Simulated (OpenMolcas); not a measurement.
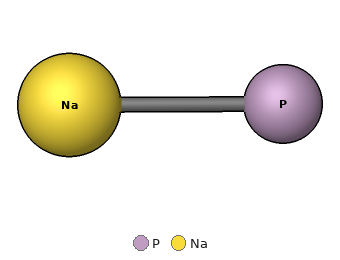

The molecule at the reference distance of 2.666 Å.

**Relativistic diatomic calculation for PNa (part 1 of 2)**

PNa. Computed at this level: SA-CASSCF(6,8)/XMS-CASPT2 + RASSI spin-orbit (X2C scalar, AMFI), ANO-RCC-VTZP (OpenMolcas).

## Input
```
&GATEWAY
Coord
2
angstrom
P 0.0 0.0 0.0
Na 0.0 0.0 2.6660
Basis=ANO-RCC-VTZP
Group=XY
RX2C
AMFI
ANGMom
0.0 0.0 0.0
RICD
&SEWARD
&GUESSORB
&RASSCF
FileOrb=$CurrDir/o32.orb
Symmetry=2
Spin=3
nActEl=6 0 0
Inactive=6 4
RAS2=4 4
CIRoot=8 8 1
Linear
Iterations=120 100
OrbListing=Nothing
PRWF=0.15
>>COPY $Project.RasOrb $CurrDir/o32.orb
>>COPY $Project.rasscf.h5 $CurrDir/r32.h5
&CASPT2
XMultistate=all
Imaginary=0.2
IPEA=0.25
MaxIter=40
>>COPY $Project.JobMix JOB001
&RASSCF
CIOnly
FileOrb=$CurrDir/ref.orb
Symmetry=1
Spin=5
nActEl=6 0 0
Inactive=6 4
RAS2=4 4
CIRoot=2 2 1
Linear
Iterations=120 100
OrbListing=Nothing
PRWF=0.15
>>COPY $Project.RasOrb $CurrDir/o51.orb
>>COPY $Project.rasscf.h5 $CurrDir/r51.h5
&CASPT2
XMultistate=all
Imaginary=0.2
IPEA=0.25
MaxIter=40
>>COPY $Project.JobMix JOB002
&RASSI
Nr of JobIphs=2 8 2
1 2 3 4 5 6 7 8
1 2
SpinOrbit
EJob
Omega
MEES
MESO
Properties=4
'AngMom' 3 'Mltpl  1' 1 'Mltpl  1' 2 'Mltpl  1' 3
Thrs=1.0d-4
>>COPY $Project.rassi.h5 $CurrDir/so.h5
```

The first orbital files come from an earlier step.

Hardware: 1 thread of Arm Neoverse V1, 24 GiB of memory available, shared host.

Launched with:
```bash
pymolcas m.inp (one call a module block, same work directory)
```

## Log (extracts)
```
++    Wave function specifications:
      Number of closed shell electrons          20
      Number of electrons in active shells       6
      Number of inactive orbitals               10
      Number of active orbitals                  8
      Number of secondary orbitals              50
      Spin quantum number                      1.0
      State symmetry                             2
++    Orbital specifications:
      Symmetry species                           1   2
                                                 a   b
      Frozen orbitals                            0   0
      Inactive orbitals                          6   4
      Active orbitals                            4   4
      RAS2 orbitals                              4   4
      Secondary orbitals                        26  24
      Number of basis functions                 36  32
      printout of CI-coefficients larger than  0.15 for root  1
      energy=    -503.590499
      conf/sym  1111 2222     Coeff  Weight
           529  0u02 2u00  -0.88420 0.78181
           530  0u02 u200  -0.22583 0.05100
           535  0u02 uud0   0.28896 0.08350
           547  0u02 uu0d   0.17687 0.03128
      printout of CI-coefficients larger than  0.15 for root  2
      energy=    -503.590499
      conf/sym  1111 2222     Coeff  Weight
           529  0u02 2u00  -0.22583 0.05100
           530  0u02 u200   0.88420 0.78181
           535  0u02 uud0   0.17687 0.03128
           547  0u02 uu0d  -0.28896 0.08350
      printout of CI-coefficients larger than  0.15 for root  3
      energy=    -503.519618
      conf/sym  1111 2222     Coeff  Weight
            65  02u2 u000   0.84897 0.72074
            66  02u2 0u00   0.23638 0.05588
           535  0u02 uud0   0.17476 0.03054
           547  0u02 uu0d  -0.27221 0.07410
           554  00u2 u200  -0.28340 0.08031
      printout of CI-coefficients larger than  0.15 for root  4
      energy=    -503.519618
      conf/sym  1111 2222     Coeff  Weight
            65  02u2 u000  -0.23638 0.05588
            66  02u2 0u00   0.84897 0.72074
           535  0u02 uud0   0.27221 0.07410
           547  0u02 uu0d   0.17476 0.03054
           553  00u2 2u00   0.28340 0.08031
      printout of CI-coefficients larger than  0.15 for root  5
      energy=    -503.510409
      conf/sym  1111 2222     Coeff  Weight
            65  02u2 u000  -0.37448 0.14023
           530  0u02 u200  -0.24460 0.05983
           535  0u02 uud0   0.37648 0.14174
           540  0u02 ud0u   0.19517 0.03809
           547  0u02 uu0d  -0.70442 0.49621
           554  00u2 u200  -0.21434 0.04594
      printout of CI-coefficients larger than  0.15 for root  6
      energy=    -503.510409
      conf/sym  1111 2222     Coeff  Weight
            66  02u2 0u00   0.37448 0.14023
           529  0u02 2u00  -0.24460 0.05983
           532  0u02 duu0  -0.19279 0.03717
           535  0u02 uud0  -0.70442 0.49621
           547  0u02 uu0d  -0.37648 0.14174
           553  00u2 2u00  -0.21434 0.04594
      printout of CI-coefficients larger than  0.15 for root  7
      energy=    -503.477212
      conf/sym  1111 2222     Coeff  Weight
           532  0u02 duu0   0.43353 0.18795
           533  0u02 udu0  -0.24463 0.05984
           534  0u02 02u0   0.16674 0.02780
           539  0u02 du0u  -0.75890 0.57594
           540  0u02 ud0u   0.23924 0.05724
      printout of CI-coefficients larger than  0.15 for root  8
      energy=    -503.477212
      conf/sym  1111 2222     Coeff  Weight
           532  0u02 duu0   0.58664 0.34415
           533  0u02 udu0  -0.53761 0.28902
           538  0u02 200u   0.16674 0.02780
           539  0u02 du0u   0.42862 0.18372
           540  0u02 ud0u  -0.25314 0.06408
      Natural orbitals and occupation numbers for root  1
      sym 1:   0.010488   0.991900   0.016968   1.980824
      sym 2:   1.945678   0.995490   0.052244   0.006408
      Natural orbitals and occupation numbers for root  2
      sym 1:   0.010488   0.991900   0.016968   1.980824
      sym 2:   0.995490   1.945678   0.006408   0.052244
      Natural orbitals and occupation numbers for root  3
      sym 1:   0.015194   1.696020   0.884192   1.982823
      sym 2:   0.999981   0.313196   0.004243   0.104351
      Natural orbitals and occupation numbers for root  4
      sym 1:   0.015194   1.696020   0.884192   1.982823
      sym 2:   0.313196   0.999981   0.104351   0.004243
      Natural orbitals and occupation numbers for root  5
      sym 1:   0.018267   1.098599   0.208882   1.971666
      sym 2:   0.977874   1.110317   0.030040   0.584355
      Natural orbitals and occupation numbers for root  6
      sym 1:   0.018267   1.098599   0.208882   1.971666
      sym 2:   1.110317   0.977874   0.584355   0.030040
      Natural orbitals and occupation numbers for root  7
      sym 1:   0.030715   0.983650   0.021907   1.965907
      sym 2:   0.971792   1.075989   0.038346   0.911694
      Natural orbitals and occupation numbers for root  8
      sym 1:   0.030715   0.983650   0.021907   1.965907
      sym 2:   1.075989   0.971792   0.911694   0.038346
      RASSCF energy for state  8                   -503.47721218
::    RASSCF root number  1 Total energy:   -503.59049869
::    RASSCF root number  2 Total energy:   -503.59049869
::    RASSCF root number  3 Total energy:   -503.51961750
::    RASSCF root number  4 Total energy:   -503.51961750
::    RASSCF root number  5 Total energy:   -503.51040938
::    RASSCF root number  6 Total energy:   -503.51040938
::    RASSCF root number  7 Total energy:   -503.47721218
::    RASSCF root number  8 Total energy:   -503.47721218
      Von Neumann Entropy (Root   1) =  1.31719
++    Wave function specifications:
      Number of closed shell electrons           6
      Number of electrons in active shells       6
      Number of inactive orbitals                3
      Number of active orbitals                  8
      Number of secondary orbitals              50
      Spin quantum number                      1.0
      State symmetry                             2
      Number of CSFs                           768
      Number of CASSCF root(s) available         8
      CASPT2 state passed to geometry opt.       8
      A file JOBMIX will be created
      This is a MULTI-STATE CASSCF reference
      Number of CI roots used                    8
      These are:                                 1   2   3   4   5   6   7   8
      Off-diagonal elements of Heff are computed
  FINAL CASPT2 RESULT:
      Reference energy:        -503.5904986886
      E2 (Non-variational):      -0.2734072696
      Shift correction:          -0.0037889698
      E2 (Variational):          -0.2771962395
      Total energy:            -503.8676949281
      Reference weight:           0.90741
  FINAL CASPT2 RESULT:
      Reference energy:        -503.5904986881
      E2 (Non-variational):      -0.2734072691
      Shift correction:          -0.0037889698
      E2 (Variational):          -0.2771962390
      Total energy:            -503.8676949271
      Reference weight:           0.90741
  FINAL CASPT2 RESULT:
      Reference energy:        -503.5196175020
      E2 (Non-variational):      -0.2485609744
      Shift correction:          -0.0021243364
      E2 (Variational):          -0.2506853107
      Total energy:            -503.7703028128
      Reference weight:           0.92853
  FINAL CASPT2 RESULT:
      Reference energy:        -503.5196175015
      E2 (Non-variational):      -0.2485609747
      Shift correction:          -0.0021243364
      E2 (Variational):          -0.2506853111
      Total energy:            -503.7703028126
      Reference weight:           0.92853
  FINAL CASPT2 RESULT:
      Reference energy:        -503.5104093772
      E2 (Non-variational):      -0.2348063885
      Shift correction:          -0.0027783724
      E2 (Variational):          -0.2375847609
      Total energy:            -503.7479941381
      Reference weight:           0.93290
  FINAL CASPT2 RESULT:
      Reference energy:        -503.5104093763
      E2 (Non-variational):      -0.2348063885
      Shift correction:          -0.0027783724
      E2 (Variational):          -0.2375847609
      Total energy:            -503.7479941372
      Reference weight:           0.93290
  FINAL CASPT2 RESULT:
      Reference energy:        -503.4772121845
      E2 (Non-variational):      -0.2269494202
      Shift correction:          -0.0015667947
      E2 (Variational):          -0.2285162149
      Total energy:            -503.7057283995
      Reference weight:           0.94248
  FINAL CASPT2 RESULT:
      Reference energy:        -503.4772121838
      E2 (Non-variational):      -0.2269494208
      Shift correction:          -0.0015667947
      E2 (Variational):          -0.2285162155
      Total energy:            -503.7057283993
      Reference weight:           0.94248
       Total XMS-CASPT2 energies:
::    XMS-CASPT2 Root  1     Total energy:   -503.86239253
::    XMS-CASPT2 Root  2     Total energy:   -503.86239253
::    XMS-CASPT2 Root  3     Total energy:   -503.77038458
::    XMS-CASPT2 Root  4     Total energy:   -503.77038458
::    XMS-CASPT2 Root  5     Total energy:   -503.75211954
::    XMS-CASPT2 Root  6     Total energy:   -503.75211954
::    XMS-CASPT2 Root  7     Total energy:   -503.70682362
::    XMS-CASPT2 Root  8     Total energy:   -503.70682362
++    Wave function specifications:
      Number of closed shell electrons          20
      Number of electrons in active shells       6
      Number of inactive orbitals               10
      Number of active orbitals                  8
      Number of secondary orbitals              50
      Spin quantum number                      2.0
      State symmetry                             1
      printout of CI-coefficients larger than  0.15 for root  1
      energy=    -503.589231
      conf/sym  1111 2222     Coeff  Weight
            85  0uu2 uu00  -0.98599 0.97218
      printout of CI-coefficients larger than  0.15 for root  2
      energy=    -503.316367
      conf/sym  1111 2222     Coeff  Weight
            43  02uu uu00   0.90566 0.82022
            73  uu02 uu00  -0.16170 0.02615
            79  u0u2 uu00  -0.31380 0.09847
      Natural orbitals and occupation numbers for root  1
      sym 1:   0.018012   1.000088   0.998475   1.979942
      sym 2:   1.000581   1.000581   0.001160   0.001160
      Natural orbitals and occupation numbers for root  2
      sym 1:   0.146761   1.729756   0.972184   1.143156
      sym 2:   0.990455   0.990455   0.013617   0.013617
      RASSCF energy for state  2                   -503.31636684
::    RASSCF root number  1 Total energy:   -503.58923058
::    RASSCF root number  2 Total energy:   -503.31636684
      Von Neumann Entropy (Root   1) =  2.08812
++    Wave function specifications:
      Number of closed shell electrons           6
      Number of electrons in active shells       6
      Number of inactive orbitals                3
      Number of active orbitals                  8
      Number of secondary orbitals              50
      Spin quantum number                      2.0
      State symmetry                             1
      Number of CSFs                           212
      Number of CASSCF root(s) available         2
      CASPT2 state passed to geometry opt.       2
      A file JOBMIX will be created
      This is a MULTI-STATE CASSCF reference
      Number of CI roots used                    2
      These are:                                 1   2
      Off-diagonal elements of Heff are computed
  FINAL CASPT2 RESULT:
      Reference energy:        -503.5892303649
      E2 (Non-variational):      -0.2375383929
      Shift correction:          -0.0019685258
      E2 (Variational):          -0.2395069187
      Total energy:            -503.8287372836
      Reference weight:           0.93301
  FINAL CASPT2 RESULT:
      Reference energy:        -503.3163666278
      E2 (Non-variational):      -0.2349414287
      Shift correction:          -0.0069320942
      E2 (Variational):          -0.2418735229
      Total energy:            -503.5582401508
      Reference weight:           0.91575
       Total XMS-CASPT2 energies:
::    XMS-CASPT2 Root  1     Total energy:   -503.82876515
::    XMS-CASPT2 Root  2     Total energy:   -503.55821228
  SPIN-FREE ENERGIES:
  (Shifted by EMIN (a.u.) =       -503.8623925314)
 SF State       Relative EMIN(au)   Rel lowest level(eV)    D:o, cm**(-1)      Abs_M
     1             0.0000000000        0.0000000000              0.0000         1.0
     2             0.0000000000        0.0000000000              0.0000         1.0
     9             0.0336273765        0.9150475298           7380.3561         0.0
     4             0.0920079477        2.5036638019          20193.4104         1.0
     3             0.0920079477        2.5036638019          20193.4104         1.0
     5             0.1102729899        3.0006809196          24202.1238         1.0
     6             0.1102729907        3.0006809438          24202.1240         1.0
     8             0.1555689100        4.2332456973          34143.4292         1.0
     7             0.1555689100        4.2332456973          34143.4292         1.0
    10             0.3041802519        8.2771663237          66759.8487         0.0
```

(Continued in part 2.) Outcome of the run: converged.

Cost: the OpenMolcas run behind this (2 atoms in its input) took 21 s on one thread of Arm Neoverse V1. The machine was shared with other jobs.
